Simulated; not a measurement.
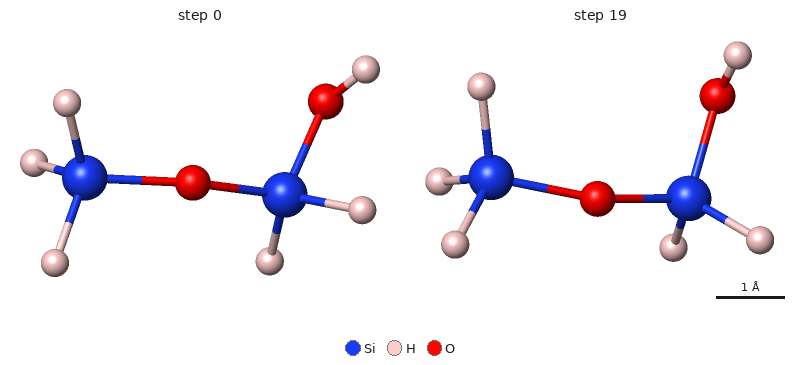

The structure of Si2H6O2 before (left) and after (right) a relaxation, at one scale.

Style: ball-and-stick. Shown at a tilt.

The run was meant to prepare an end point of a later path (reaction) calculation, from a guessed geometry; whether the relaxed structure still is that end point isn't judged here.

Theory: RHF/6-31G*.

The input:
```yaml
crystal:
  periodic: [false, false, false]
  atoms:
    - { symbol: Si, position_ang: [0.032413, -0.38917, 0.247861] }
    - { symbol: H, position_ang: [0.480314, -0.25108, 1.61569] }
    - { symbol: O, position_ang: [1.526508, -0.12355, -0.388681] }
    - { symbol: H, position_ang: [2.09462, 0.417379, 0.139149] }
    - { symbol: O, position_ang: [-1.089484, 0.710072, -0.142897] }
    - { symbol: Si, position_ang: [-2.293168, 1.419982, -0.990703] }
    - { symbol: H, position_ang: [-3.582329, 1.160595, -0.327106] }
    - { symbol: H, position_ang: [-2.057191, 2.871239, -1.043308] }
    - { symbol: H, position_ang: [-2.34208, 0.883102, -2.362321] }
    - { symbol: H, position_ang: [-0.442603, -1.71777, -0.142483] }
basis:
  gaussian: { orbitals: "6-31G*" }
hamiltonian:
  xc: hf
relax:
  f_tol: 0.03
  max_steps: 50
```

Launched with:
```bash
dft run input.yaml --threads 1 --pin off --max-ram 2048MiB --backend cpu --events-out ev --progress --plain --runs-dir out
```

What changed between the two?

Over 17 accepted moves (19 points after the start) the energy falls by 23.6 kJ/mol. Largest force component: 1.1 eV/Å at the start, 0.021 eV/Å at the end. The line search rejected the trial steps at points 7, 8 of the run, counted from 0. The forces were under the threshold at step 13 (counted from 0), but the run went on from there. The atom that moves furthest after the best rigid fit is H4 (0.54 Å). By element the largest moves are H 0.54 Å, O 0.25 Å, Si 0.10 Å. Among the contacts that change: Si1–H2 1.446 → 1.471 Å, Si1–O5 1.619 → 1.628 Å, Si1–O3 1.646 → 1.640 Å. Among the angles between lasting bonds that change: H2–Si1–O3 94.0° → 110.5°, H2–Si1–O5 112.2° → 106.9°, Si1–O5–Si6 158.5° → 153.6°. Among other motions, groups turn about O5–Si6 by about 50°, Si1–O5 by about 25°, Si1–O3 by about 25°. Cost: 36 s on 1 thread of Arm Neoverse V1 (shared host), peak memory 0.14 GiB.

Limits of the set-up: Hartree-Fock leaves out electron correlation.
